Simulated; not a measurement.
## Run report: MgSnSb2, molecular dynamics (part 1 of 2)

The run: molecular dynamics of MgSnSb2 (R3m, 4 atoms in the cell). Method and program: DFT, r2SCAN, plane waves, PAW, no spin polarisation.

The structure was built on a prototype by a generator; it need not be a known phase. The geometry comes from this level: r2SCAN. It belongs to a series of runs on one base structure; here: NVT, Nosé–Hoover thermostat at 2200 K.

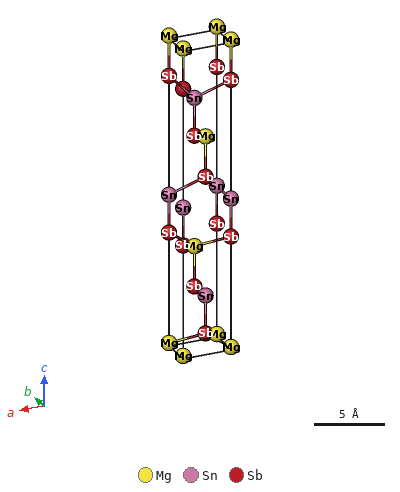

**Figure 1.** The starting structure (ball-and-stick view of the cell 3 times as large as that of the calculation, set on its symmetry axes, seen at an oblique angle). An atom can appear more than once, as a periodic image. Near neighbours in the periodic cell (some may lie outside the picture): Mg has 4 Sb at 2.74 to 2.94 Å; Sn has 4 Sb at 2.76 to 2.93 Å; Sb has 3 Mg at 2.74 Å and 1 Sn at 2.76 Å; Sb has 1 Mg at 2.94 Å and 3 Sn at 2.93 Å.

Input file:
```yaml
crystal:
  lattice:
    - [2.3195360555, 1.339184766, 7.4765905155]
    - [-2.3195360555, 1.339184766, 7.4765905155]
    - [0.0, -2.678369532, 7.4765905155]
  atoms:
    - { symbol: Mg, position: [1.0097811931, 0.0097811931, 0.0097811931] }
    - { symbol: Sn, position: [0.4922638976, 0.4922638976, 0.4922638976] }
    - { symbol: Sb, position: [0.3691553153, 0.3691553153, 0.3691553153] }
    - { symbol: Sb, position: [0.8787995939, 0.8787995939, 0.8787995939] }
kpoints:
  mp_grid: { grid: [4, 4, 4] }
hamiltonian:
  xc: r2scan
scf:
  occupations: { method: fermi_dirac, width: 0.19 }
md:
  ensemble: nvt_nose_hoover
  temperature: 2200
  timestep: 1.0
  n_steps: 40
  initial_velocities: maxwell_boltzmann
  seed: 7103
```

Machine: 4 threads of Arm Neoverse V1, 112 GiB of memory available, shared host.

Command:
```bash
dft run input.yaml --threads 4 --pin off --max-ram 3686MiB --backend cpu --events-out ev --progress --plain --runs-dir out
```

Log:
```
Warning: md: disabling space-group detection — thermal motion breaks the input geometry's symmetry, so no spatial operation reduces the k-mesh or symmetrises the density; time reversal is kept, so that k and −k are solved as one point where they differ and the mesh holds both, and exact exchange and, on two spinor components, a DFT+U term hold to it where the run has them: on two components no moment then forms, and a state that bears one, which a typed moment (crystal.atoms[].spin; refused beside efield: under a hybrid functional) reaches, can lie lower, under hf by electronvolts; crystal.symmetry.detect: false (a key that needs symmetry detection or time reversal refuses this as the deck is read) with time_reversal: false beside it drops time reversal too
basis.fft_grid_basis auto: the FFT boxes are laid along the combinations [[1, 0, -1], [0, 1, -1], [0, 0, 1]] of the cell's own vectors, 4.639, 4.639 and 7.942 Å long. The dense box has 36×36×60 points. Along the cell's own vectors, as sized, it would have 60×60×60, 2.78 times as many. Of the 6 symmetry operations that the crystal satisfies within crystal.symmetry.tolerance (time reversal apart; of a slab, those that keep its plane) the dense box along the cell's own vectors carries 6, and the one as laid loses 4 of those. basis.fft_grid_basis: typed keeps the cell's own vectors: state it where this run's energies or levels are differenced outside the engine with another run's, or held beside a run that keeps those vectors.
band count auto-derived: 35 (N_el = 54.0; filled up to band 27; 33 by the electrons, moments and atoms)
Engine: dft, aarch64-unknown-linux-gnu
Pseudopotentials: kind: paw
Pseudopotential: Mg, paw, valence charge 10, recommended cutoff 500 eV (meta_gga), Mg.paw
Pseudopotential: Sn, paw, valence charge 14, recommended cutoff 500 eV (meta_gga), Sn.paw
Pseudopotential: Sb, paw, valence charge 15, recommended cutoff 500 eV (meta_gga), Sb.paw
Functional definition: r2SCAN
  parameter k0 = 0.174
  parameter k1 = 0.065
  parameter a1 = 4.9479
  exchange = r2scan_x(k0 = k0, k1 = k1, a1 = a1)
  correlation = r2scan_c
Crystal: 4 atoms, lattice volume = 139.347 Å³
Basis set: ecut = 500 eV, 3591 PW (Γ), FFT grids on a1−a3, a2−a3, a3, exchange–correlation on 144×144×240 points (64 copies of the dense FFT grid, shifted against one another)
Bands: 35, of which v1, the nominal top of the filled ones, is band 27 counted from 1 (26 counted from 0)
Symmetry: 1 space group operations
k-points: 36 of 64 (time reversal used)
Non-local potential: Mg, projectors of the file, l = 0: 3, l = 1: 2, l = 2: 1
Non-local potential: Sn, projectors of the file, l = 0: 2, l = 1: 2, l = 2: 2, l = 3: 2
Non-local potential: Sb, projectors of the file, l = 0: 2, l = 1: 2, l = 2: 2, l = 3: 2
PAW form: soft (Blöchl's): semilocal exchange-correlation on the pseudo side does not see the compensation charge
PAW frozen core: Mg, regenerated for the run's functional (the file was generated under x = pbe(κ = 0.804, μ = 0.2195149727645171), c = pbe(β = 0.06672455060314922))
PAW frozen core: Sn, regenerated for the run's functional (the file was generated under x = pbe(κ = 0.804, μ = 0.2195149727645171), c = pbe(β = 0.06672455060314922))
PAW frozen core: Sb, regenerated for the run's functional (the file was generated under x = pbe(κ = 0.804, μ = 0.2195149727645171), c = pbe(β = 0.06672455060314922))
PAW one-centre angular grid: Mg, 302 points (default); XC on 224 Gauss nodes
PAW one-centre angular grid: Sn, 590 points (default); XC on 249 of its mesh's 2787 points in the sphere
PAW one-centre angular grid: Sb, 590 points (default); XC on 160 Gauss nodes
Initial density: superposition of atomic densities (neutral atoms: chi_scale 0, normalization atom), corrected by the library's trained network
Initial wavefunctions: pseudopotential atomic-orbital guess
Functional: x = r2scan, c = r2scan; τ floored in thin density (d = 2e-4 eV/Å³)
SCF iter   1: F=—  HF=-20963.917643 eV  |F-HF|=—  |Δ(HF+E_count)|=         —  Δρ=5.02e-3  dr2=3.28e-2  dr2_τ=5.74e-3  ethr=1.77e-3  ⟨swp⟩=9.5  Hψ=6139  notcnv=0
preconditioner: auto → LDOS  [metal: Δε(μ)=0.129 eV  Ē_g=8.721 eV  σ=0.190 eV  W_gap=0.17  n_scr=28 (ndim 8)  ℏωp=12.6 eV  f_vac=0.094  D(μ)=0.84/eV (n_scr^D=2)  β→1.0]
SCF iter   2: F=—  HF=-20963.945237 eV  |F-HF|=—  |Δ(HF+E_count)|=   2.76e-2  Δρ=1.59e-3  dr2=3.24e-3  dr2_τ=1.13e-4  ethr=6.08e-5  ⟨swp⟩=2.0  Hψ=2804  notcnv=0
SCF iter   3: F=—  HF=-20963.943853 eV  |F-HF|=—  |Δ(HF+E_count)|=   1.38e-3  Δρ=6.23e-4  dr2=7.39e-4  dr2_τ=2.10e-5  ethr=6.00e-6  ⟨swp⟩=2.0  Hψ=2238  notcnv=0
SCF iter   4: F=—  HF=-20963.943683 eV  |F-HF|=—  |Δ(HF+E_count)|=   1.70e-4  Δρ=1.96e-4  dr2=1.46e-4  dr2_τ=2.64e-6  ethr=1.37e-6  ⟨swp⟩=2.1  Hψ=1917  notcnv=0
SCF iter   5: F=—  HF=-20963.943654 eV  |F-HF|=—  |Δ(HF+E_count)|=   2.95e-5  Δρ=4.90e-5  dr2=3.37e-6  dr2_τ=1.71e-7  ethr=2.70e-7  ⟨swp⟩=2.8  Hψ=2267  notcnv=0
SCF iter   6: F=—  HF=-20963.943637 eV  |F-HF|=—  |Δ(HF+E_count)|=   1.68e-5  Δρ=1.28e-5  dr2=2.04e-7  dr2_τ=1.67e-8  ethr=6.23e-9  ⟨swp⟩=2.0  Hψ=2245  notcnv=0
SCF iter   7: F=—  HF=-20963.943637 eV  |F-HF|=—  |Δ(HF+E_count)|=   2.24e-7  Δρ=3.91e-6  dr2=1.88e-8  dr2_τ=9.02e-10  ethr=3.78e-10  ⟨swp⟩=2.0  Hψ=2096  notcnv=0
SCF iter   8: F=-20963.943637 eV  HF=-20963.943637 eV  |F-HF|=9.68e-10  |Δ(HF+E_count)|=   2.37e-8  Δρ=9.28e-7  dr2=9.55e-10  dr2_τ=6.11e-11  ethr=7.41e-12  ⟨swp⟩=5.1  Hψ=4811  notcnv=0
SCF 1 converged in 8 iterations: F = -20963.943637 eV  dr2 = 9.55e-10
  greatest PAW one-centre occupation: 1.000 electrons in one spin orbital (limit 2), on the Mg atom at site 0 (counted from 0), in its partial waves of l = 0
md step     0: t =     0.00 fs  T =  2200.0 K  F+E_penalty+E_count = -20963.94363721 eV  E_kin = 0.853116 eV  conserved = -20963.09052122 eV  (8 SCF iters)
Initial density: handed on by an earlier stage of this run
Initial wavefunctions: those handed on with the density
iter 1 solved again at ethr=6.86e-7 eV; its pass at ethr=3.10e-3 eV (dr2=3.70e-4 eV) is discarded
SCF iter   1: F=—  HF=-20963.939908 eV  |F-HF|=—  |Δ(HF+E_count)|=         —  Δρ=5.71e-4  dr2=3.77e-4  dr2_τ=2.19e-3  ethr=6.86e-7  ⟨swp⟩=2.0  Hψ=7322  notcnv=0
preconditioner: auto → LDOS  [metal: Δε(μ)=0.052 eV  Ē_g=8.706 eV  σ=0.190 eV  W_gap=0.07  n_scr=28 (ndim 8)  ℏωp=12.6 eV  f_vac=0.093  D(μ)=0.93/eV (n_scr^D=2)  β→1.0]
SCF iter   2: F=—  HF=-20963.942064 eV  |F-HF|=—  |Δ(HF+E_count)|=   2.16e-3  Δρ=2.78e-4  dr2=2.31e-4  dr2_τ=4.51e-6  ethr=6.86e-7  ⟨swp⟩=2.1  Hψ=2260  notcnv=0
SCF iter   3: F=—  HF=-20963.942011 eV  |F-HF|=—  |Δ(HF+E_count)|=   5.31e-5  Δρ=1.03e-4  dr2=3.01e-5  dr2_τ=6.13e-7  ethr=4.28e-7  ⟨swp⟩=2.1  Hψ=1968  notcnv=0
SCF iter   4: F=—  HF=-20963.942008 eV  |F-HF|=—  |Δ(HF+E_count)|=   3.33e-6  Δρ=3.24e-5  dr2=2.35e-6  dr2_τ=6.99e-8  ethr=5.57e-8  ⟨swp⟩=2.0  Hψ=1911  notcnv=0
SCF iter   5: F=—  HF=-20963.941988 eV  |F-HF|=—  |Δ(HF+E_count)|=   1.98e-5  Δρ=1.06e-5  dr2=2.12e-7  dr2_τ=1.48e-8  ethr=4.35e-9  ⟨swp⟩=2.0  Hψ=1976  notcnv=0
SCF iter   6: F=—  HF=-20963.941988 eV  |F-HF|=—  |Δ(HF+E_count)|=   1.48e-8  Δρ=2.40e-6  dr2=9.68e-9  dr2_τ=4.33e-10  ethr=3.92e-10  ⟨swp⟩=2.0  Hψ=2069  notcnv=0
SCF iter   7: F=-20963.941988 eV  HF=-20963.941988 eV  |F-HF|=7.28e-12  |Δ(HF+E_count)|=   4.16e-9  Δρ=7.94e-7  dr2=9.28e-10  dr2_τ=5.08e-11  ethr=7.41e-12  ⟨swp⟩=5.0  Hψ=4566  notcnv=0
SCF 2 converged in 7 iterations: F = -20963.941988 eV  dr2 = 9.28e-10
md step     1: t =     1.00 fs  T =  2195.8 K  F+E_penalty+E_count = -20963.94198822 eV  E_kin = 0.851469 eV  conserved = -20963.09051936 eV  (7 SCF iters)
[... from here on the SCF iterations and repeated set-up lines of each step are left out, up to the last step ...]
SCF 3 converged in 7 iterations: F = -20963.938228 eV  dr2 = 9.46e-10
md step     2: t =     2.00 fs  T =  2186.1 K  F+E_penalty+E_count = -20963.93822813 eV  E_kin = 0.847712 eV  conserved = -20963.09051670 eV  (7 SCF iters)
SCF 4 converged in 7 iterations: F = -20963.932397 eV  dr2 = 9.25e-10
md step     3: t =     3.00 fs  T =  2171.0 K  F+E_penalty+E_count = -20963.93239707 eV  E_kin = 0.841886 eV  conserved = -20963.09051323 eV  (7 SCF iters)
SCF 5 converged in 7 iterations: F = -20963.924549 eV  dr2 = 9.52e-10
md step     4: t =     4.00 fs  T =  2150.8 K  F+E_penalty+E_count = -20963.92454868 eV  E_kin = 0.834045 eV  conserved = -20963.09050899 eV  (7 SCF iters)
SCF 6 converged in 2 iterations: F = -20963.914749 eV  dr2 = 1.70e-9
md step     5: t =     5.00 fs  T =  2125.6 K  F+E_penalty+E_count = -20963.91474943 eV  E_kin = 0.824259 eV  conserved = -20963.09050398 eV  (2 SCF iters)
SCF 7 converged in 3 iterations: F = -20963.903078 eV  dr2 = 5.20e-10
md step     6: t =     6.00 fs  T =  2095.5 K  F+E_penalty+E_count = -20963.90307796 eV  E_kin = 0.812606 eV  conserved = -20963.09049821 eV  (3 SCF iters)
SCF 8 converged in 3 iterations: F = -20963.889624 eV  dr2 = 2.08e-10
md step     7: t =     7.00 fs  T =  2060.9 K  F+E_penalty+E_count = -20963.88962448 eV  E_kin = 0.799179 eV  conserved = -20963.09049173 eV  (3 SCF iters)
SCF 9 converged in 2 iterations: F = -20963.874490 eV  dr2 = 8.26e-10
md step     8: t =     8.00 fs  T =  2022.0 K  F+E_penalty+E_count = -20963.87449016 eV  E_kin = 0.784082 eV  conserved = -20963.09048466 eV  (2 SCF iters)
SCF 10 converged in 3 iterations: F = -20963.857786 eV  dr2 = 2.85e-11
md step     9: t =     9.00 fs  T =  1979.0 K  F+E_penalty+E_count = -20963.85778642 eV  E_kin = 0.767428 eV  conserved = -20963.09047701 eV  (3 SCF iters)
SCF 11 converged in 7 iterations: F = -20963.839634 eV  dr2 = 1.09e-9
md step    10: t =    10.00 fs  T =  1932.4 K  F+E_penalty+E_count = -20963.83963423 eV  E_kin = 0.749341 eV  conserved = -20963.09046886 eV  (7 SCF iters)
SCF 12 converged in 2 iterations: F = -20963.820163 eV  dr2 = 1.54e-9
md step    11: t =    11.00 fs  T =  1882.4 K  F+E_penalty+E_count = -20963.82016328 eV  E_kin = 0.729952 eV  conserved = -20963.09046023 eV  (2 SCF iters)
SCF 13 converged in 3 iterations: F = -20963.799511 eV  dr2 = 3.01e-10
md step    12: t =    12.00 fs  T =  1829.4 K  F+E_penalty+E_count = -20963.79951107 eV  E_kin = 0.709401 eV  conserved = -20963.09045110 eV  (3 SCF iters)
SCF 14 converged in 2 iterations: F = -20963.777822 eV  dr2 = 2.56e-9
md step    13: t =    13.00 fs  T =  1773.8 K  F+E_penalty+E_count = -20963.77782193 eV  E_kin = 0.687834 eV  conserved = -20963.09044162 eV  (2 SCF iters)
SCF 15 converged in 3 iterations: F = -20963.755246 eV  dr2 = 8.47e-11
md step    14: t =    14.00 fs  T =  1715.9 K  F+E_penalty+E_count = -20963.75524597 eV  E_kin = 0.665404 eV  conserved = -20963.09043186 eV  (3 SCF iters)
SCF 16 converged in 2 iterations: F = -20963.731938 eV  dr2 = 3.03e-9
md step    15: t =    15.00 fs  T =  1656.3 K  F+E_penalty+E_count = -20963.73193785 eV  E_kin = 0.642266 eV  conserved = -20963.09042185 eV  (2 SCF iters)
SCF 17 converged in 3 iterations: F = -20963.708056 eV  dr2 = 1.30e-10
md step    16: t =    16.00 fs  T =  1595.2 K  F+E_penalty+E_count = -20963.70805554 eV  E_kin = 0.618580 eV  conserved = -20963.09041173 eV  (3 SCF iters)
SCF 18 converged in 2 iterations: F = -20963.683759 eV  dr2 = 1.77e-9
md step    17: t =    17.00 fs  T =  1533.1 K  F+E_penalty+E_count = -20963.68375895 eV  E_kin = 0.594506 eV  conserved = -20963.09040158 eV  (2 SCF iters)
SCF 19 converged in 3 iterations: F = -20963.659209 eV  dr2 = 1.04e-10
md step    18: t =    18.00 fs  T =  1470.4 K  F+E_penalty+E_count = -20963.65920854 eV  E_kin = 0.570205 eV  conserved = -20963.09039150 eV  (3 SCF iters)
SCF 20 converged in 2 iterations: F = -20963.634564 eV  dr2 = 1.32e-9
md step    19: t =    19.00 fs  T =  1407.6 K  F+E_penalty+E_count = -20963.63456380 eV  E_kin = 0.545838 eV  conserved = -20963.09038156 eV  (2 SCF iters)
SCF 21 converged in 7 iterations: F = -20963.609982 eV  dr2 = 6.13e-10
md step    20: t =    20.00 fs  T =  1345.0 K  F+E_penalty+E_count = -20963.60998183 eV  E_kin = 0.521560 eV  conserved = -20963.09037190 eV  (7 SCF iters)
SCF 22 converged in 3 iterations: F = -20963.585616 eV  dr2 = 1.27e-10
md step    21: t =    21.00 fs  T =  1283.0 K  F+E_penalty+E_count = -20963.58561583 eV  E_kin = 0.497525 eV  conserved = -20963.09036258 eV  (3 SCF iters)
SCF 23 converged in 2 iterations: F = -20963.561614 eV  dr2 = 1.35e-9
md step    22: t =    22.00 fs  T =  1222.0 K  F+E_penalty+E_count = -20963.56161375 eV  E_kin = 0.473879 eV  conserved = -20963.09035363 eV  (2 SCF iters)
SCF 24 converged in 3 iterations: F = -20963.538117 eV  dr2 = 1.20e-10
md step    23: t =    23.00 fs  T =  1162.4 K  F+E_penalty+E_count = -20963.53811687 eV  E_kin = 0.450763 eV  conserved = -20963.09034517 eV  (3 SCF iters)
SCF 25 converged in 2 iterations: F = -20963.515259 eV  dr2 = 1.35e-9
md step    24: t =    24.00 fs  T =  1104.5 K  F+E_penalty+E_count = -20963.51525859 eV  E_kin = 0.428309 eV  conserved = -20963.09033726 eV  (2 SCF iters)
SCF 26 converged in 3 iterations: F = -20963.493163 eV  dr2 = 4.17e-11
md step    25: t =    25.00 fs  T =  1048.6 K  F+E_penalty+E_count = -20963.49316329 eV  E_kin = 0.406640 eV  conserved = -20963.09032999 eV  (3 SCF iters)
SCF 27 converged in 2 iterations: F = -20963.471945 eV  dr2 = 1.31e-9
md step    26: t =    26.00 fs  T =   995.1 K  F+E_penalty+E_count = -20963.47194539 eV  E_kin = 0.385869 eV  conserved = -20963.09032339 eV  (2 SCF iters)
SCF 28 converged in 3 iterations: F = -20963.451708 eV  dr2 = 2.00e-10
md step    27: t =    27.00 fs  T =   944.1 K  F+E_penalty+E_count = -20963.45170848 eV  E_kin = 0.366098 eV  conserved = -20963.09031751 eV  (3 SCF iters)
SCF 29 converged in 2 iterations: F = -20963.432545 eV  dr2 = 6.22e-10
md step    28: t =    28.00 fs  T =   895.9 K  F+E_penalty+E_count = -20963.43254466 eV  E_kin = 0.347418 eV  conserved = -20963.09031241 eV  (2 SCF iters)
SCF 30 converged in 3 iterations: F = -20963.414534 eV  dr2 = 3.18e-11
md step    29: t =    29.00 fs  T =   850.8 K  F+E_penalty+E_count = -20963.41453408 eV  E_kin = 0.329908 eV  conserved = -20963.09030807 eV  (3 SCF iters)
SCF 31 converged in 6 iterations: F = -20963.397745 eV  dr2 = 2.27e-9
md step    30: t =    30.00 fs  T =   808.8 K  F+E_penalty+E_count = -20963.39774461 eV  E_kin = 0.313634 eV  conserved = -20963.09030460 eV  (6 SCF iters)
SCF 32 converged in 2 iterations: F = -20963.382232 eV  dr2 = 3.85e-9
md step    31: t =    31.00 fs  T =   770.2 K  F+E_penalty+E_count = -20963.38223166 eV  E_kin = 0.298651 eV  conserved = -20963.09030193 eV  (2 SCF iters)
SCF 33 converged in 3 iterations: F = -20963.368038 eV  dr2 = 3.05e-10
md step    32: t =    32.00 fs  T =   735.0 K  F+E_penalty+E_count = -20963.36803816 eV  E_kin = 0.285002 eV  conserved = -20963.09029995 eV  (3 SCF iters)
SCF 34 converged in 2 iterations: F = -20963.355195 eV  dr2 = 1.75e-9
md step    33: t =    33.00 fs  T =   703.3 K  F+E_penalty+E_count = -20963.35519474 eV  E_kin = 0.272717 eV  conserved = -20963.09029870 eV  (2 SCF iters)
SCF 35 converged in 3 iterations: F = -20963.343720 eV  dr2 = 7.09e-11
md step    34: t =    34.00 fs  T =   675.2 K  F+E_penalty+E_count = -20963.34372002 eV  E_kin = 0.261814 eV  conserved = -20963.09029820 eV  (3 SCF iters)
SCF 36 converged in 2 iterations: F = -20963.333621 eV  dr2 = 1.11e-9
md step    35: t =    35.00 fs  T =   650.6 K  F+E_penalty+E_count = -20963.33362096 eV  E_kin = 0.252303 eV  conserved = -20963.09029843 eV  (2 SCF iters)
SCF 37 converged in 2 iterations: F = -20963.324893 eV  dr2 = 2.65e-9
```

Cost: the r2SCAN dynamics run behind this (4 atoms in its input) took 4.1 min on 4 threads of Arm Neoverse V1. The machine was shared with other jobs. The program was a development build.
